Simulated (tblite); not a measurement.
**C2H7FGe: geometry relaxation (part 1 of 2)**

C2H7FGe, computed with GFN2-xTB geometry optimisation, gas phase (tblite 0.8.0).

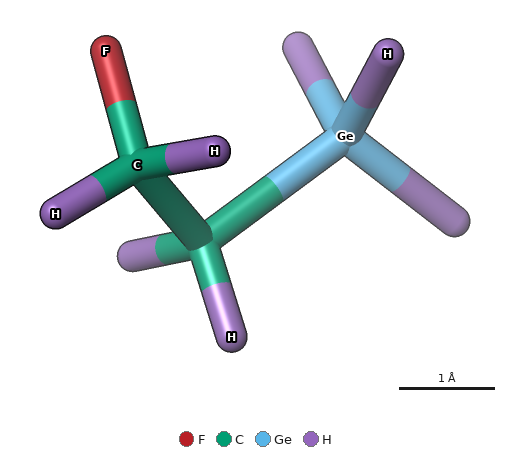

*The input geometry (stick view, seen at a tilt). Sticks mark near contacts.*

Bond lengths as drawn: C–C 1.54 Å, C–F 1.38 Å, C–Ge 1.94 Å, C–H 1.09 to 1.13 Å and Ge–H 1.54 to 1.56 Å.

## Results in brief

- outcome: converged
- total energy: −394.4321 eV
- hardware: 1 CPU thread, shared host
- peak memory: 0.18 GiB

## Input file
```
{"job": {"kind": "relax", "xc": "GFN2-xTB", "basis": "xTB"}, "charge": 0, "multiplicity": 1}
F     -0.992200     1.576900     0.055800
C     -1.314900     0.260400     0.310100
C     -0.325100    -0.544000    -0.557400
Ge     1.418800     0.032200     0.073400
H     -2.353300     0.023000     0.095600
H     -1.034300    -0.025600     1.363900
H     -0.489500    -0.283600    -1.634300
H     -0.492900    -1.634400    -0.430200
H      1.313900     0.463400     1.567400
H      2.441400    -1.115800    -0.103500
H      1.833700     1.250200    -0.766900
```

The first line tells a small driver script what to run in tblite; the rest is the geometry in Å.

Command:
```bash
OMP_NUM_THREADS=1 python <driver script> task.json out
```

## What the program printed
```
step      E/eV     max force
  0    -394.12469    1.817
  1    -394.23547    0.693
  2    -394.29422    0.620
  3    -394.31832    0.548
  4    -394.33667    0.278
  5    -394.34472    0.237
  6    -394.35465    0.451
  7    -394.36374    0.453
  8    -394.37119    0.232
  9    -394.37559    0.178
 10    -394.37932    0.240
 11    -394.38369    0.347
 12    -394.38872    0.320
 13    -394.39238    0.155
 14    -394.39427    0.130
 15    -394.39580    0.131
 16    -394.39791    0.208
 17    -394.40065    0.212
 18    -394.40345    0.142
 19    -394.40577    0.126
 20    -394.40776    0.134
 21    -394.41007    0.174
 22    -394.41278    0.153
 23    -394.41499    0.104
 24    -394.41651    0.091
 25    -394.41765    0.086
 26    -394.41835    0.088
 27    -394.41899    0.072
 28    -394.41967    0.071
 29    -394.42027    0.061
 30    -394.42080    0.058
 31    -394.42128    0.061
 32    -394.42187    0.064
 33    -394.42269    0.073
 34    -394.42362    0.071
 35    -394.42442    0.071
 36    -394.42503    0.074
 37    -394.42569    0.068
 38    -394.42654    0.062
 39    -394.42727    0.059
 40    -394.42778    0.064
 41    -394.42817    0.062
 42    -394.42856    0.053
 43    -394.42897    0.040
 44    -394.42930    0.034
 45    -394.42949    0.028
 46    -394.42959    0.037
 47    -394.42968    0.024
 48    -394.42978    0.018
 49    -394.42985    0.022
 50    -394.42991    0.022
 51    -394.42999    0.025
 52    -394.43010    0.030
 53    -394.43024    0.036
 54    -394.43037    0.040
 55    -394.43045    0.024
 56    -394.43049    0.016
 57    -394.43053    0.019
 58    -394.43059    0.032
 59    -394.43068    0.046
 60    -394.43081    0.044
 61    -394.43091    0.026
 62    -394.43098    0.020
 63    -394.43103    0.025
 64    -394.43110    0.034
 65    -394.43119    0.030
 66    -394.43128    0.028
 67    -394.43137    0.030
 68    -394.43151    0.048
 69    -394.43169    0.063
 70    -394.43187    0.052
 71    -394.43196    0.022
 72    -394.43199    0.013
 73    -394.43201    0.012
 74    -394.43203    0.016
 75    -394.43205    0.013
 76    -394.43206    0.005
```

## Trajectory as extended XYZ (Å, eV, eV/Å), 43 of the 77 frames kept, from step=0 to step=76
```
11
Properties=species:S:1:pos:R:3:forces:R:3 step=0 energy=-394.12469
F    -0.9922    1.5769    0.0558   -0.4920  -0.1800   0.4950
C    -1.3149    0.2604    0.3101    1.3460  -1.2200   0.0290
C    -0.3251   -0.5440   -0.5574   -1.0680  -0.3940  -0.4840
Ge    1.4188    0.0322    0.0734    1.0200   0.4450   0.0560
H    -2.3533    0.0230    0.0956   -0.1610   0.4530  -0.0220
H    -1.0343   -0.0256    1.3639   -0.6620   0.7690  -0.6100
H    -0.4895   -0.2836   -1.6343    0.1470  -0.3060   0.8340
H    -0.4929   -1.6344   -0.4302   -0.0120   0.6480  -0.1100
H     1.3139    0.4634    1.5674    0.1520  -0.2920  -0.7390
H     2.4414   -1.1158   -0.1035   -0.2910   0.5470   0.1420
H     1.8337    1.2502   -0.7669    0.0210  -0.4700   0.4090
11
Properties=species:S:1:pos:R:3:forces:R:3 step=2 energy=-394.29422
F    -1.0099    1.5659    0.0761   -0.1960  -0.2550   0.3100
C    -1.2863    0.2235    0.3030   -0.3330   0.0620  -0.1520
C    -0.3458   -0.5546   -0.5670    0.5820   0.0220   0.2120
Ge    1.4484    0.0449    0.0725   -0.0650  -0.0560  -0.1340
H    -2.3508    0.0417    0.0968    0.1200   0.2290  -0.0120
H    -1.0567    0.0012    1.3486   -0.2490   0.2380   0.1100
H    -0.4868   -0.2937   -1.6106   -0.0670  -0.0670  -0.1010
H    -0.4953   -1.6174   -0.4342   -0.0950  -0.2010  -0.0310
H     1.3207    0.4520    1.5384    0.1600  -0.1780  -0.4390
H     2.4317   -1.0946   -0.0978   -0.0160   0.3020   0.0910
H     1.8361    1.2338   -0.7518    0.1590  -0.0950   0.1460
11
Properties=species:S:1:pos:R:3:forces:R:3 step=4 energy=-394.33667
F    -1.0266    1.5519    0.0995   -0.0050   0.1680   0.0560
C    -1.2889    0.2127    0.2962   -0.1090   0.1700   0.1300
C    -0.3265   -0.5586   -0.5612    0.0910  -0.0210   0.0670
Ge    1.4554    0.0461    0.0645   -0.1980  -0.1180  -0.1550
H    -2.3476    0.0594    0.0943   -0.1550  -0.0460  -0.1750
H    -1.0798    0.0232    1.3492   -0.1610  -0.0430   0.2150
H    -0.4883   -0.3017   -1.6059    0.0240  -0.0560  -0.0610
H    -0.5003   -1.6214   -0.4372    0.0280  -0.1480   0.0070
H     1.3322    0.4381    1.5047    0.1110  -0.0650  -0.0780
H     2.4289   -1.0710   -0.0909    0.1830   0.0440   0.0230
H     1.8468    1.2240   -0.7391    0.1920   0.1140  -0.0290
11
Properties=species:S:1:pos:R:3:forces:R:3 step=5 energy=-394.34472
F    -1.0302    1.5524    0.1056    0.0190   0.1980   0.0200
C    -1.2916    0.2139    0.2974   -0.0260   0.0860   0.1260
C    -0.3205   -0.5599   -0.5587   -0.2000  -0.0400   0.0040
Ge    1.4529    0.0440    0.0597   -0.0750  -0.0530  -0.1420
H    -2.3501    0.0622    0.0902   -0.1240  -0.0680  -0.1760
H    -1.0879    0.0270    1.3536   -0.1600  -0.0690   0.1600
H    -0.4881   -0.3045   -1.6061    0.0490  -0.0670   0.0270
H    -0.5008   -1.6253   -0.4377    0.0600  -0.0470   0.0180
H     1.3369    0.4339    1.4960    0.0910  -0.0420  -0.0050
H     2.4320   -1.0652   -0.0889    0.1990   0.0010   0.0030
H     1.8529    1.2242   -0.7371    0.1680   0.1010  -0.0350
11
Properties=species:S:1:pos:R:3:forces:R:3 step=7 energy=-394.36374
F    -1.0379    1.5626    0.1218    0.0280   0.0060   0.0000
C    -1.3017    0.2207    0.3059    0.0020  -0.0630   0.0190
C    -0.3225   -0.5645   -0.5518   -0.4530   0.0160  -0.0090
Ge    1.4463    0.0376    0.0400    0.2140   0.0900  -0.0330
H    -2.3599    0.0658    0.0707    0.0510  -0.0180  -0.0820
H    -1.1179    0.0322    1.3718   -0.1530  -0.0610  -0.0760
H    -0.4853   -0.3155   -1.6042   -0.0040  -0.0480   0.1090
H    -0.4984   -1.6358   -0.4371    0.0440   0.1160   0.0710
H     1.3537    0.4211    1.4752    0.0470  -0.0060   0.0820
H     2.4516   -1.0510   -0.0846    0.1510  -0.0420  -0.0540
H     1.8774    1.2296   -0.7337    0.0740   0.0100  -0.0280
11
Properties=species:S:1:pos:R:3:forces:R:3 step=9 energy=-394.37559
F    -1.0419    1.5687    0.1341    0.0200  -0.1180   0.0080
C    -1.3124    0.2242    0.3124   -0.0530  -0.0400  -0.0680
C    -0.3414   -0.5656   -0.5450    0.0350   0.0660   0.0450
Ge    1.4510    0.0366    0.0240    0.1180   0.0420   0.0620
H    -2.3645    0.0679    0.0519    0.0160   0.0370  -0.0160
H    -1.1487    0.0319    1.3813   -0.1100  -0.0600  -0.1260
H    -0.4853   -0.3256   -1.5988   -0.1180   0.0090   0.0340
H    -0.4952   -1.6387   -0.4318   -0.0340   0.0940   0.1220
H     1.3691    0.4114    1.4643    0.0360   0.0100   0.0730
H     2.4747   -1.0428   -0.0851    0.0670  -0.0260  -0.0910
H     1.9000    1.2347   -0.7334    0.0230  -0.0140  -0.0440
11
Properties=species:S:1:pos:R:3:forces:R:3 step=11 energy=-394.38369
F    -1.0422    1.5646    0.1416    0.0120  -0.0030   0.0110
C    -1.3218    0.2232    0.3114   -0.0220   0.0240  -0.0590
C    -0.3507   -0.5615   -0.5382    0.3470   0.0130   0.0090
Ge    1.4631    0.0392    0.0197   -0.0570  -0.0400   0.0720
H    -2.3676    0.0715    0.0384   -0.1080   0.0300  -0.0520
H    -1.1763    0.0258    1.3775   -0.0570  -0.0810   0.0080
H    -0.4948   -0.3310   -1.5923   -0.1110   0.0330  -0.0200
H    -0.4958   -1.6325   -0.4181   -0.0420   0.0040   0.1240
H     1.3815    0.4067    1.4647    0.0470   0.0130   0.0350
H     2.4944   -1.0404   -0.0932   -0.0160   0.0180  -0.0890
H     1.9156    1.2369   -0.7374    0.0060  -0.0110  -0.0390
11
Properties=species:S:1:pos:R:3:forces:R:3 step=13 energy=-394.39238
F    -1.0423    1.5603    0.1528   -0.0100   0.1060   0.0260
C    -1.3338    0.2218    0.3064    0.0360   0.0360   0.0000
C    -0.3447   -0.5561   -0.5298    0.1480  -0.0380  -0.0230
Ge    1.4773    0.0411    0.0185   -0.0860  -0.0300   0.0310
H    -2.3779    0.0786    0.0161   -0.0340   0.0170  -0.0950
H    -1.2173    0.0127    1.3728   -0.0070  -0.0680   0.0580
H    -0.5133   -0.3364   -1.5837    0.0190   0.0060  -0.0160
H    -0.4984   -1.6233   -0.3917    0.0270  -0.0500   0.0750
H     1.4014    0.4013    1.4671    0.0520   0.0150   0.0090
H     2.5183   -1.0352   -0.1100   -0.1060   0.0500  -0.0700
H     1.9362    1.2380   -0.7443   -0.0390  -0.0440   0.0040
11
Properties=species:S:1:pos:R:3:forces:R:3 step=14 energy=-394.39427
F    -1.0427    1.5614    0.1560   -0.0150   0.0740   0.0360
C    -1.3355    0.2221    0.3051    0.0350   0.0250   0.0110
C    -0.3398   -0.5558   -0.5285   -0.0180  -0.0270  -0.0050
Ge    1.4787    0.0410    0.0191   -0.0480   0.0000   0.0160
H    -2.3807    0.0807    0.0092    0.0440   0.0180  -0.0870
H    -1.2265    0.0084    1.3727   -0.0020  -0.0460   0.0170
H    -0.5171   -0.3375   -1.5821    0.0630  -0.0140   0.0000
H    -0.4985   -1.6223   -0.3841    0.0520  -0.0330   0.0510
H     1.4069    0.4004    1.4677    0.0480   0.0140   0.0100
H     2.5209   -1.0328   -0.1154   -0.1070   0.0380  -0.0640
H     1.9397    1.2370   -0.7457   -0.0520  -0.0500   0.0140
11
Properties=species:S:1:pos:R:3:forces:R:3 step=16 energy=-394.39791
F    -1.0440    1.5669    0.1625   -0.0020  -0.0430   0.0550
C    -1.3355    0.2242    0.3035   -0.0110  -0.0040   0.0090
C    -0.3334   -0.5567   -0.5267   -0.2020   0.0200   0.0470
Ge    1.4766    0.0410    0.0222    0.0110   0.0500   0.0020
H    -2.3804    0.0851   -0.0054    0.1320   0.0250  -0.0460
H    -1.2373   -0.0005    1.3729   -0.0070   0.0130  -0.0710
H    -0.5174   -0.3396   -1.5803    0.1000  -0.0580   0.0220
H    -0.4949   -1.6230   -0.3705    0.0610   0.0230   0.0050
H     1.4172    0.4009    1.4700    0.0360   0.0090   0.0150
H     2.5153   -1.0276   -0.1275   -0.0610  -0.0190  -0.0500
H     1.9391    1.2320   -0.7466   -0.0560  -0.0160   0.0090
11
Properties=species:S:1:pos:R:3:forces:R:3 step=18 energy=-394.40345
F    -1.0458    1.5737    0.1795    0.0420  -0.1180   0.0670
C    -1.3383    0.2284    0.3015   -0.0690  -0.0260  -0.0060
C    -0.3342   -0.5563   -0.5189   -0.0930   0.0450   0.0690
Ge    1.4734    0.0443    0.0271    0.0150   0.0430  -0.0040
H    -2.3728    0.0949   -0.0372    0.0470   0.0280   0.0060
H    -1.2612   -0.0163    1.3685   -0.0190   0.0730  -0.0830
H    -0.5120   -0.3489   -1.5752    0.0900  -0.0940   0.0240
H    -0.4844   -1.6221   -0.3438    0.0180   0.0570  -0.0420
H     1.4404    0.4016    1.4753    0.0210   0.0010   0.0130
H     2.5039   -1.0200   -0.1542   -0.0050  -0.0900  -0.0230
H     1.9364    1.2235   -0.7487   -0.0470   0.0810  -0.0210
11
Properties=species:S:1:pos:R:3:forces:R:3 step=20 energy=-394.40776
F    -1.0451    1.5727    0.2011    0.0680  -0.0200   0.0410
C    -1.3471    0.2300    0.2993   -0.0350  -0.0070  -0.0200
C    -0.3387   -0.5534   -0.5068    0.1320  -0.0040   0.0080
Ge    1.4742    0.0493    0.0288    0.0120  -0.0020  -0.0110
H    -2.3679    0.1064   -0.0683   -0.1150   0.0190   0.0100
H    -1.2919   -0.0261    1.3613   -0.0340   0.0400   0.0240
H    -0.5045   -0.3645   -1.5677    0.0550  -0.0680   0.0000
H    -0.4752   -1.6173   -0.3204   -0.0210   0.0010  -0.0330
H     1.4655    0.4002    1.4788    0.0150   0.0000   0.0060
H     2.4996   -1.0175   -0.1795   -0.0240  -0.0800   0.0000
H     1.9365    1.2230   -0.7526   -0.0520   0.1210  -0.0260
11
Properties=species:S:1:pos:R:3:forces:R:3 step=22 energy=-394.41278
F    -1.0388    1.5692    0.2341    0.0560   0.0850  -0.0220
C    -1.3613    0.2307    0.2946    0.0400   0.0200  -0.0170
C    -0.3358   -0.5502   -0.4902    0.1320  -0.0610  -0.0470
Ge    1.4783    0.0565    0.0292    0.0590  -0.0050  -0.0150
H    -2.3705    0.1241   -0.1082   -0.1140   0.0260   0.0250
H    -1.3370   -0.0345    1.3535   -0.0630  -0.0390   0.0730
H    -0.4890   -0.3918   -1.5571    0.0240  -0.0010  -0.0260
H    -0.4649   -1.6112   -0.2928   -0.0230  -0.0800   0.0130
H     1.5004    0.3974    1.4823    0.0110  -0.0030  -0.0120
H     2.4919   -1.0203   -0.2123   -0.0540  -0.0280   0.0210
H     1.9322    1.2327   -0.7591   -0.0690   0.0860   0.0070
11
Properties=species:S:1:pos:R:3:forces:R:3 step=24 energy=-394.41651
F    -1.0289    1.5692    0.2542    0.0280   0.0440  -0.0660
C    -1.3666    0.2316    0.2898    0.0610   0.0150   0.0030
C    -0.3270   -0.5518   -0.4818   -0.0360  -0.0510  -0.0180
Ge    1.4824    0.0627    0.0312    0.0470   0.0130  -0.0180
H    -2.3748    0.1382   -0.1287    0.0220   0.0410   0.0420
H    -1.3627   -0.0395    1.3494   -0.0650  -0.0640   0.0050
H    -0.4704   -0.4112   -1.5529   -0.0020   0.0360  -0.0210
H    -0.4580   -1.6119   -0.2779   -0.0040  -0.0680   0.0360
H     1.5214    0.3977    1.4856    0.0120  -0.0090  -0.0250
H     2.4743   -1.0284   -0.2325   -0.0110   0.0060   0.0250
H     1.9157    1.2461   -0.7623   -0.0550   0.0360   0.0350
11
Properties=species:S:1:pos:R:3:forces:R:3 step=25 energy=-394.41765
F    -1.0251    1.5704    0.2527    0.0240  -0.0030  -0.0600
C    -1.3643    0.2322    0.2890    0.0320   0.0000   0.0110
C    -0.3248   -0.5541   -0.4827   -0.0690  -0.0290   0.0050
Ge    1.4838    0.0637    0.0315    0.0040   0.0130  -0.0170
H    -2.3756    0.1404   -0.1257    0.0660   0.0440   0.0320
H    -1.3625   -0.0404    1.3496   -0.0440  -0.0430  -0.0280
H    -0.4658   -0.4121   -1.5544   -0.0110   0.0280  -0.0030
H    -0.4579   -1.6150   -0.2786    0.0020  -0.0290   0.0290
H     1.5213    0.3986    1.4860    0.0150  -0.0110  -0.0240
H     2.4684   -1.0320   -0.2320    0.0200   0.0100   0.0180
H     1.9079    1.2510   -0.7615   -0.0400   0.0200   0.0360
11
Properties=species:S:1:pos:R:3:forces:R:3 step=27 energy=-394.41899
F    -1.0199    1.5716    0.2486    0.0310  -0.0610  -0.0220
C    -1.3615    0.2330    0.2890   -0.0150  -0.0110   0.0040
C    -0.3254   -0.5579   -0.4828   -0.0230   0.0030   0.0190
Ge    1.4855    0.0649    0.0301   -0.0550  -0.0150  -0.0090
H    -2.3739    0.1454   -0.1229    0.0550   0.0380  -0.0030
H    -1.3681   -0.0446    1.3489    0.0040   0.0070  -0.0380
H    -0.4637   -0.4118   -1.5553   -0.0220  -0.0020   0.0290
H    -0.4580   -1.6195   -0.2759    0.0000   0.0180   0.0050
H     1.5236    0.3981    1.4847    0.0140  -0.0090  -0.0150
H     2.4665   -1.0340   -0.2312    0.0360   0.0210   0.0050
H     1.9003    1.2573   -0.7591   -0.0250   0.0120   0.0240
11
Properties=species:S:1:pos:R:3:forces:R:3 step=29 energy=-394.42027
F    -1.0121    1.5688    0.2558    0.0490  -0.0340   0.0140
C    -1.3646    0.2335    0.2876   -0.0200  -0.0020  -0.0090
C    -0.3269   -0.5611   -0.4755    0.0320   0.0010   0.0100
Ge    1.4861    0.0671    0.0272   -0.0420  -0.0330   0.0030
H    -2.3698    0.1606   -0.1385   -0.0170   0.0120  -0.0420
H    -1.3953   -0.0533    1.3436    0.0430   0.0300  -0.0030
H    -0.4612   -0.4207   -1.5492   -0.0330  -0.0230   0.0260
H    -0.4544   -1.6210   -0.2592   -0.0090   0.0100  -0.0120
H     1.5422    0.3943    1.4816    0.0010  -0.0060   0.0040
H     2.4679   -1.0310   -0.2428    0.0220   0.0380  -0.0030
H     1.8937    1.2654   -0.7565   -0.0260   0.0060   0.0130
11
Properties=species:S:1:pos:R:3:forces:R:3 step=31 energy=-394.42128
F    -1.0013    1.5639    0.2685    0.0510   0.0260   0.0210
C    -1.3696    0.2336    0.2847    0.0040   0.0110  -0.0150
C    -0.3261   -0.5638   -0.4663    0.0020  -0.0200  -0.0070
Ge    1.4846    0.0684    0.0257    0.0210   0.0000   0.0160
H    -2.3667    0.1777   -0.1611   -0.0350  -0.0070  -0.0390
H    -1.4216   -0.0598    1.3372    0.0360   0.0200   0.0220
H    -0.4583   -0.4341   -1.5407   -0.0320  -0.0220  -0.0080
H    -0.4500   -1.6212   -0.2414   -0.0150  -0.0310  -0.0080
H     1.5634    0.3904    1.4796   -0.0160  -0.0080   0.0180
H     2.4672   -1.0256   -0.2585    0.0180   0.0370  -0.0090
H     1.8838    1.2731   -0.7537   -0.0330  -0.0050   0.0100
11
Properties=species:S:1:pos:R:3:forces:R:3 step=33 energy=-394.42269
F    -0.9805    1.5585    0.2762    0.0210   0.0570   0.0140
C    -1.3712    0.2341    0.2808    0.0360   0.0140  -0.0020
C    -0.3259   -0.5704   -0.4596   -0.0460  -0.0310  -0.0240
Ge    1.4810    0.0683    0.0262    0.0530   0.0440   0.0230
H    -2.3634    0.1951   -0.1800    0.0020  -0.0070  -0.0020
H    -1.4344   -0.0617    1.3315   -0.0060   0.0100   0.0280
H    -0.4591   -0.4472   -1.5338   -0.0130  -0.0280  -0.0500
H    -0.4487   -1.6262   -0.2299   -0.0240  -0.0490   0.0030
H     1.5777    0.3864    1.4791   -0.0330  -0.0140   0.0340
H     2.4673   -1.0169   -0.2697    0.0350   0.0190  -0.0230
H     1.8627    1.2827   -0.7467   -0.0250  -0.0140   0.0000
11
Properties=species:S:1:pos:R:3:forces:R:3 step=34 energy=-394.42362
F    -0.9668    1.5565    0.2745   -0.0050   0.0480   0.0090
C    -1.3691    0.2348    0.2792    0.0460   0.0080   0.0100
C    -0.3273   -0.5756   -0.4596   -0.0430  -0.0250  -0.0290
Ge    1.4787    0.0674    0.0271    0.0380   0.0460   0.0180
H    -2.3616    0.2015   -0.1831    0.0290   0.0030   0.0220
H    -1.4308   -0.0596    1.3304   -0.0300   0.0110   0.0230
H    -0.4629   -0.4511   -1.5330    0.0050  -0.0370  -0.0600
H    -0.4510   -1.6316   -0.2301   -0.0280  -0.0340   0.0070
H     1.5772    0.3843    1.4798   -0.0400  -0.0170   0.0420
H     2.4703   -1.0113   -0.2699    0.0430   0.0110  -0.0320
H     1.8487    1.2874   -0.7413   -0.0130  -0.0130  -0.0100
11
Properties=species:S:1:pos:R:3:forces:R:3 step=36 energy=-394.42503
F    -0.9515    1.5570    0.2642   -0.0320  -0.0070   0.0020
C    -1.3617    0.2361    0.2793    0.0220  -0.0040   0.0180
C    -0.3310   -0.5832   -0.4657    0.0110   0.0020  -0.0170
Ge    1.4764    0.0659    0.0289   -0.0200  -0.0060   0.0040
H    -2.3594    0.2028   -0.1742    0.0550   0.0260   0.0430
H    -1.4135   -0.0522    1.3335   -0.0370   0.0170  -0.0030
H    -0.4721   -0.4515   -1.5386    0.0300  -0.0490  -0.0280
H    -0.4593   -1.6408   -0.2397   -0.0250   0.0220   0.0070
H     1.5630    0.3815    1.4834   -0.0420  -0.0210   0.0330
H     2.4808   -1.0036   -0.2623    0.0330   0.0180  -0.0350
H     1.8337    1.2908   -0.7347    0.0050   0.0030  -0.0230
11
Properties=species:S:1:pos:R:3:forces:R:3 step=38 energy=-394.42654
F    -0.9390    1.5570    0.2652   -0.0180  -0.0370   0.0020
C    -1.3564    0.2374    0.2792   -0.0180   0.0150  -0.0050
C    -0.3330   -0.5903   -0.4679    0.0470   0.0230   0.0170
Ge    1.4754    0.0661    0.0303   -0.0310  -0.0530  -0.0110
H    -2.3527    0.2132   -0.1759    0.0240   0.0210   0.0270
H    -1.4187   -0.0479    1.3342    0.0040   0.0030  -0.0250
H    -0.4754   -0.4643   -1.5427    0.0350  -0.0340   0.0280
H    -0.4664   -1.6467   -0.2368   -0.0090   0.0440   0.0100
H     1.5581    0.3747    1.4890   -0.0420  -0.0270  -0.0070
H     2.4931   -0.9925   -0.2689    0.0000   0.0380  -0.0210
H     1.8204    1.2958   -0.7317    0.0080   0.0070  -0.0140
```

Timing: the GFN2-xTB geometry optimisation behind this (11 atoms in its input) took 0.29 s of wall time on one thread of Arm Neoverse V1. The machine was shared, so the time is rough.
